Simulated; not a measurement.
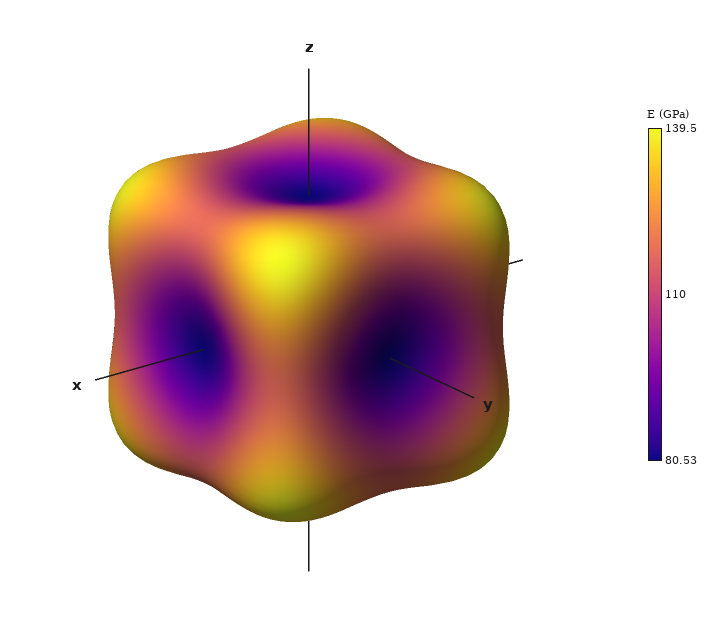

Figure. Young's modulus as a surface whose radius and colour give its value in each direction for LiF, space group Fm-3m (No. 225) (cell built by us, not taken from a database).

Over all directions E runs from 81 to 140 GPa, a ratio of 1.73. E is 81 GPa along x, y and z alike, and 140 GPa along the body diagonal x + y + z. The Hill averages are K = 67 GPa and G = 46 GPa, Poisson's ratio 0.22; K/G = 1.46.

Calculation: elastic stress-strain coefficients at zero temperature from small strains of the given cell, Voigt order xx yy zz yz xz xy, Cartesian axes of the cell vectors; plane waves with PAW datasets, Γ-centred k mesh. Level: PBE, no spin polarisation.

- wave cutoff: 420 eV
- k mesh: 12×12×12
- occupations: fixed
- ions: relaxed
- strain amplitude: 0.002

Starting cell:
```xyz
2
Lattice="0.0000 2.0341 2.0341 2.0341 0.0000 2.0341 2.0341 2.0341 0.0000" Properties=species:S:1:pos:R:3 pbc="T T T"
Li    2.0341    2.0341    2.0341
F     0.0000    0.0000    0.0000
```

Time and hardware: the PBE elastic-constant run behind this (2 atoms in its input) took 11 s on one thread of Arm Neoverse V1, with a peak memory of 0.32 GiB. The host was shared with other jobs. The program was a development build.
